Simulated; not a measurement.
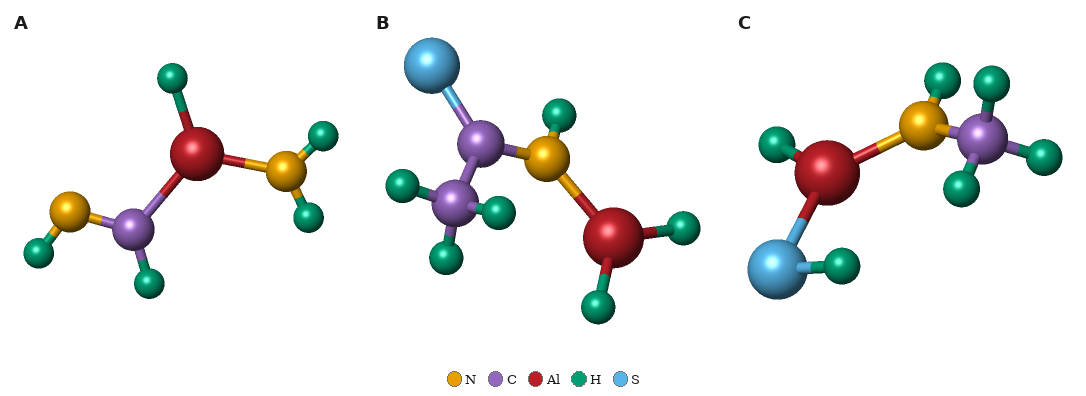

The picture comes from a calculation with the program.

### Match each picture to its SMILES.
(1) [H]/N=[CH]/[AlH][NH2]
(2) C[NH][AlH][SH]
(3) CC(=S)[NH][AlH2]

A is (1), B is (3), C is (2).

Time and hardware: 3 timed runs behind this (inputs of 9 to 11 atoms) needed 15 to 72 s of wall time each, on 2 to 4 threads of various Arm Neoverse processors. The hosts were shared, and the program was a development build.
